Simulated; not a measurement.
# What a change does: single-point calculation on ZrS$_{2}$

System: ZrS$_{2}$ (slab, 6 atoms in the cell).
Method of the first run: DFT PBE+D3(BJ), scalar-relativistic, plane waves, PAW, PAW set soft_1, no spin polarisation.

Text and figures count atoms from 1; the logs count them from 0 in places.

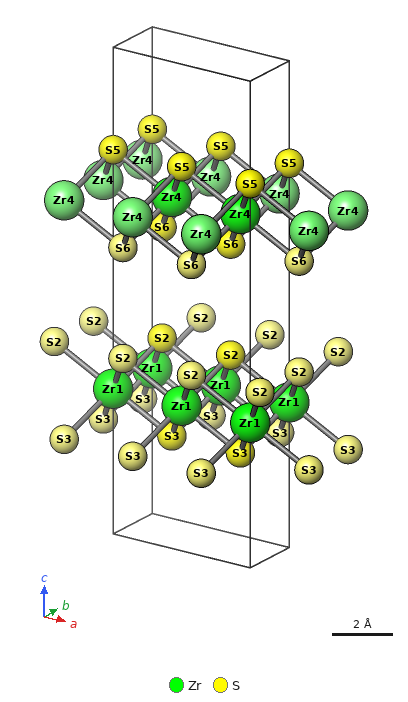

Figure 1. The structure (ball-and-stick view of the 2 × 1 repeat of the cell, with the vacuum cut short, seen slightly off an axis; neighbours outside the cell are drawn fainter; atoms are numbered from 1 in the order of the input). An atom can appear more than once, as a periodic image.

## Input file, the first run
```yaml
crystal:
  lattice:
    - [3.6492441831, 0.0, 0.0]
    - [-1.8246220916, 3.1603381672, 0.0]
    - [0.0, 0.0, 23.3346168787]
  atoms:
    - { symbol: Zr, position: [0.0, 0.0, 0.2553568482] }
    - { symbol: S, position: [0.3333333333, 0.6666666667, 0.3178671618] }
    - { symbol: S, position: [0.6666666667, 0.3333333333, 0.1928465345] }
    - { symbol: Zr, position: [-0.3333333333, 0.3333333333, 0.5427971123] }
    - { symbol: S, position: [0.0, 1.0, 0.605307426] }
    - { symbol: S, position: [0.3333333333, 0.6666666667, 0.4802867987] }
basis:
  ecutwfc: 420
kpoints:
  mp_grid: { grid: [9, 9, 1] }
hamiltonian:
  xc: pbe
  pseudopotentials: { kind: paw, paw: { folder: soft_1 } }
  dispersion: d3bj
scf:
  occupations: { method: gaussian, width: 0.05 }
output:
  forces: true
  eigenvalues: true
efield:
  axis: 3
  dipole_correction: true
  ramp_width: 0.04
```

Command:
```bash
dft run input.yaml --threads 1 --pin off --max-ram 3072MiB --backend cpu --events-out ev --progress --plain --runs-dir out
```

Hardware: 1 thread of Arm Neoverse V1, 24 GiB of memory available, shared host.

## Output, shortened to warnings, some set-up lines, iterations and results (the first run)
```
Basis set: ecut = 420 eV, 5189 PW (Γ), exchange–correlation on 50×50×320 points (8 copies of the dense FFT grid, shifted against one another)
Symmetry: 6 space group operations
k-points: 12 of 81 (time reversal used)
Initial density: superposition of atomic densities (neutral atoms: chi_scale 0, normalization atom)
[...]
SCF iter   1: F=—  HF=-11988.623978 eV  |F-HF|=—  |Δ(HF+E_count)|=         —  Δρ=3.63e-2  dr2=5.67e0  ethr=3.10e-3  p=0.000 e·Å  D=4.10e-8 V/Å  ΔV_dip=-0.00 eV  …
SCF iter   2: F=—  HF=-11987.076598 eV  |F-HF|=—  |Δ(HF+E_count)|=    1.55e0  Δρ=1.40e-2  dr2=7.62e-1  ethr=3.10e-3  p=-0.000 e·Å  D=-2.55e-5 V/Å  ΔV_dip=0.00 eV  …
SCF iter   3: F=—  HF=-11986.969093 eV  |F-HF|=—  |Δ(HF+E_count)|=   1.08e-1  Δρ=6.88e-3  dr2=1.19e-1  ethr=1.59e-3  p=-0.000 e·Å  D=-3.02e-6 V/Å  ΔV_dip=0.00 eV  …
SCF iter   4: F=—  HF=-11986.967315 eV  |F-HF|=—  |Δ(HF+E_count)|=   1.78e-3  Δρ=2.04e-3  dr2=1.29e-2  ethr=2.48e-4  p=-0.000 e·Å  D=-2.57e-5 V/Å  ΔV_dip=0.00 eV  …
SCF iter   5: F=—  HF=-11986.969459 eV  |F-HF|=—  |Δ(HF+E_count)|=   2.14e-3  Δρ=3.89e-4  dr2=9.84e-4  ethr=2.69e-5  p=0.000 e·Å  D=3.92e-5 V/Å  ΔV_dip=-0.00 eV  …
SCF iter   6: F=—  HF=-11986.969747 eV  |F-HF|=—  |Δ(HF+E_count)|=   2.88e-4  Δρ=2.92e-4  dr2=1.68e-3  ethr=2.05e-6  p=-0.000 e·Å  D=-1.14e-4 V/Å  ΔV_dip=0.00 eV  …
SCF iter   7: F=—  HF=-11986.969592 eV  |F-HF|=—  |Δ(HF+E_count)|=   1.55e-4  Δρ=8.79e-5  dr2=5.78e-5  ethr=2.05e-6  p=0.000 e·Å  D=5.65e-7 V/Å  ΔV_dip=-0.00 eV  …
SCF iter   8: F=—  HF=-11986.969687 eV  |F-HF|=—  |Δ(HF+E_count)|=   9.48e-5  Δρ=1.42e-5  dr2=1.18e-6  ethr=1.20e-7  p=-0.000 e·Å  D=-1.01e-5 V/Å  ΔV_dip=0.00 eV  …
SCF iter   9: F=—  HF=-11986.969687 eV  |F-HF|=—  |Δ(HF+E_count)|=   1.63e-7  Δρ=5.90e-6  dr2=2.82e-7  ethr=2.47e-9  p=0.000 e·Å  D=1.46e-5 V/Å  ΔV_dip=-0.00 eV  …
SCF iter  10: F=-11986.969687 eV  HF=-11986.969687 eV  |F-HF|=3.53e-8  |Δ(HF+E_count)|=   4.09e-8  Δρ=2.03e-6  dr2=3.47e-8  ethr=2.08e-10  p=-0.000 e·Å  D=-9.72e-6 V/Å  …
SCF 1 converged in 10 iterations: F = -11986.969687 eV  dr2 = 3.47e-8
SCF converged after 10 iterations
Free energy (F): -11986.969687 eV
Harris-Foulkes:  -11986.969687 eV  (|F-HF|=3.53e-8)
Internal energy: -11986.969687 eV  (E = F + TS)
E sigma→0 (E₀):  -11986.969687 eV
Fermi energy:    0.893176 eV
Dipole field:    D = 0.000092 V/Å  (p = 0.000136 e·Å, saw-weighted, corrected)
Work function:   Φ+ = 5.8595 eV   Φ− = 5.8617 eV
Levels:          The Fermi level and band energies are counted from a zero that moves with the ramp; work functions are not
--- Per-component energies (eV) ---
  E_band       = -646.382187
  E_kinetic    = 1053.652874
  E_local      = -18871.767104  (includes V_loc(G=0)·N_el)
  E_nonlocal   = 283.117446
  E_hartree    = 8906.160125
  E_xc         = -666.422795
  E_vxc        = -697.901217  (∫ρ·V_xc dr)
  E_paw        = -8360.725414  (= ΣΔE_a)
  E_vpaw       = -225.810950  (= ΣTr[D̂ρ^β])
  E_aug_tail   = -0.000048  (compensation charges beyond the density's cutoff)
  E_efield     = 0.000000  (sawtooth field / dipole correction)
  E_vefield    = 0.000000  (∫n·V_field dr)
  E_ewald      = 5670.658966
  E_disp       = -1.643736  (pairwise vdW)
  E_smearing   = -0.000000  (= −TS)
  E_closure    = -0.000000  (closes the sum)
  Σ components = -11986.969687   (vs F -11986.969687, Δ=0.00e0)
--- Forces (eV/Å), atoms counted from 1 ---
  atom   1  Zr    -0.00000000    -0.00000000     0.03951435
  atom   2  S      0.00000000    -0.00000000     0.03793471
  atom   3  S     -0.00000000     0.00000000     0.00781564
  atom   4  Zr     0.00000000     0.00000000    -0.03938980
  atom   5  S      0.00000000     0.00000000    -0.00786387
  atom   6  S     -0.00000000     0.00000000    -0.03808860
  max |Σ_I F_I| component: 7.76e-5 eV/Å
```

The input of the second run differs as follows (lines with − go, lines with + come):
```diff
-    - { symbol: Zr, position: [-0.3333333333, 0.3333333333, 0.5427971123] }
-    - { symbol: S, position: [0.0, 1.0, 0.605307426] }
-    - { symbol: S, position: [0.3333333333, 0.6666666667, 0.4802867987] }
+    - { symbol: Zr, position: [0.0, 0.5, 0.5427971123] }
+    - { symbol: S, position: [0.3333333333, 1.1666666667, 0.605307426] }
+    - { symbol: S, position: [0.6666666667, 0.8333333333, 0.4802867987] }
```

Predict how the results change.

With the same functional and potentials, the second run lies 0.5 meV per atom lower. The number of SCF iterations is the same. The irreducible k-points go from 12 to 25. On the same kind of shared host the second run took about 2 times as long.

## Output, shortened to warnings, some set-up lines, iterations and results (the second run)
```
Basis set: ecut = 420 eV, 5189 PW (Γ), exchange–correlation on 50×50×320 points (8 copies of the dense FFT grid, shifted against one another)
Symmetry: 2 space group operations
k-points: 25 of 81 (time reversal used)
Initial density: superposition of atomic densities (neutral atoms: chi_scale 0, normalization atom)
[...]
SCF iter   1: F=—  HF=-11988.628066 eV  |F-HF|=—  |Δ(HF+E_count)|=         —  Δρ=3.63e-2  dr2=5.68e0  ethr=3.10e-3  p=0.000 e·Å  D=4.10e-8 V/Å  ΔV_dip=-0.00 eV  …
SCF iter   2: F=—  HF=-11987.079393 eV  |F-HF|=—  |Δ(HF+E_count)|=    1.55e0  Δρ=1.40e-2  dr2=7.60e-1  ethr=3.10e-3  p=-0.000 e·Å  D=-6.51e-6 V/Å  ΔV_dip=0.00 eV  …
SCF iter   3: F=—  HF=-11986.972308 eV  |F-HF|=—  |Δ(HF+E_count)|=   1.07e-1  Δρ=6.89e-3  dr2=1.19e-1  ethr=1.58e-3  p=-0.000 e·Å  D=-8.16e-6 V/Å  ΔV_dip=0.00 eV  …
SCF iter   4: F=—  HF=-11986.970477 eV  |F-HF|=—  |Δ(HF+E_count)|=   1.83e-3  Δρ=2.03e-3  dr2=1.27e-2  ethr=2.48e-4  p=-0.000 e·Å  D=-4.64e-6 V/Å  ΔV_dip=0.00 eV  …
SCF iter   5: F=—  HF=-11986.972631 eV  |F-HF|=—  |Δ(HF+E_count)|=   2.15e-3  Δρ=3.84e-4  dr2=9.96e-4  ethr=2.64e-5  p=-0.000 e·Å  D=-1.93e-6 V/Å  ΔV_dip=0.00 eV  …
SCF iter   6: F=—  HF=-11986.972903 eV  |F-HF|=—  |Δ(HF+E_count)|=   2.72e-4  Δρ=2.90e-4  dr2=1.66e-3  ethr=2.08e-6  p=-0.000 e·Å  D=-3.18e-7 V/Å  ΔV_dip=0.00 eV  …
SCF iter   7: F=—  HF=-11986.972750 eV  |F-HF|=—  |Δ(HF+E_count)|=   1.53e-4  Δρ=7.68e-5  dr2=4.62e-5  ethr=2.08e-6  p=0.000 e·Å  D=1.76e-6 V/Å  ΔV_dip=-0.00 eV  …
SCF iter   8: F=—  HF=-11986.972857 eV  |F-HF|=—  |Δ(HF+E_count)|=   1.07e-4  Δρ=1.43e-5  dr2=1.30e-6  ethr=9.63e-8  p=-0.000 e·Å  D=-3.24e-6 V/Å  ΔV_dip=0.00 eV  …
SCF iter   9: F=—  HF=-11986.972857 eV  |F-HF|=—  |Δ(HF+E_count)|=   1.23e-7  Δρ=4.22e-6  dr2=1.19e-7  ethr=2.71e-9  p=0.000 e·Å  D=9.27e-6 V/Å  ΔV_dip=-0.00 eV  …
SCF iter  10: F=-11986.972857 eV  HF=-11986.972857 eV  |F-HF|=5.04e-8  |Δ(HF+E_count)|=   1.02e-8  Δρ=1.96e-6  dr2=4.16e-8  ethr=2.08e-10  p=-0.000 e·Å  D=-1.23e-5 V/Å  …
SCF 1 converged in 10 iterations: F = -11986.972857 eV  dr2 = 4.16e-8
SCF converged after 10 iterations
Free energy (F): -11986.972857 eV
Harris-Foulkes:  -11986.972857 eV  (|F-HF|=5.04e-8)
Internal energy: -11986.972857 eV  (E = F + TS)
E sigma→0 (E₀):  -11986.972857 eV
Fermi energy:    0.879480 eV
Dipole field:    D = 0.000122 V/Å  (p = 0.000182 e·Å, saw-weighted, corrected)
Work function:   Φ+ = 5.8704 eV   Φ− = 5.8733 eV
Levels:          The Fermi level and band energies are counted from a zero that moves with the ramp; work functions are not
--- Per-component energies (eV) ---
  E_band       = -646.397588
  E_kinetic    = 1053.623468
  E_local      = -18871.106981  (includes V_loc(G=0)·N_el)
  E_nonlocal   = 283.109074
  E_hartree    = 8905.830969
  E_xc         = -666.407728
  E_vxc        = -697.880168  (∫ρ·V_xc dr)
  E_paw        = -8360.723359  (= ΣΔE_a)
  E_vpaw       = -225.808374  (= ΣTr[D̂ρ^β])
  E_aug_tail   = -0.000048  (compensation charges beyond the density's cutoff)
  E_efield     = 0.000000  (sawtooth field / dipole correction)
  E_vefield    = 0.000000  (∫n·V_field dr)
  E_ewald      = 5670.345940
  E_disp       = -1.644191  (pairwise vdW)
  E_smearing   = -0.000000  (= −TS)
  E_closure    = -0.000000  (closes the sum)
  Σ components = -11986.972857   (vs F -11986.972857, Δ=0.00e0)
--- Forces (eV/Å), atoms counted from 1 ---
  atom   1  Zr     0.00037457     0.00021626     0.04022246
  atom   2  S     -0.00281903    -0.00162757     0.05132951
  atom   3  S     -0.00125680    -0.00072561     0.00831783
  atom   4  Zr    -0.00037436    -0.00021614    -0.04005683
  atom   5  S      0.00125648     0.00072543    -0.00851398
  atom   6  S      0.00281924     0.00162769    -0.05141020
  max |Σ_I F_I| component: 1.11e-4 eV/Å
```

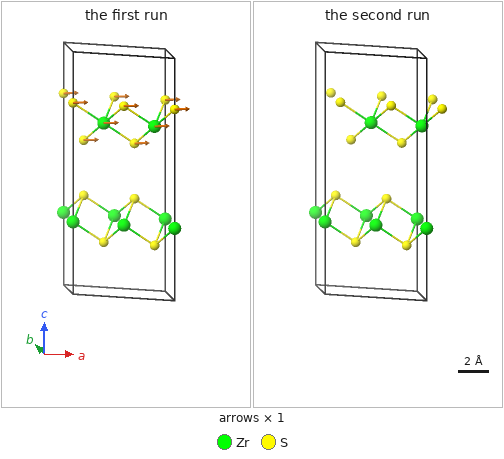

Figure 2. The two input geometries at one scale (ball-and-stick view of the 2 × 1 repeat of the cell, with the vacuum cut short, seen slightly off an axis). The orange arrows on the first give the shifts of the atoms relative to the cell, at true length. The largest moves, 1.05 Å, are those of Zr and S atoms. Largest moves by element: S 1.05 Å, Zr 1.05 Å. The lattice vectors keep their values.

## The two runs side by side

| quantity | the first run | the second run |
| --- | --- | --- |
| outcome | converged | converged |
| free energy per atom (eV) | −1997.8283 | −1997.8288 |
| gap on the mesh (eV) | 1.08 | 1.06 |
| work function (eV) | 5.86 | 5.87 |
| largest force (eV/Å) | 0.040 | 0.052 |
| SCF iterations | 10 | 10 |
| irreducible k-points | 12 | 25 |
| plane waves at Γ | 5189 | 5189 |
| wall time (shared host) | 14 s | 26 s |
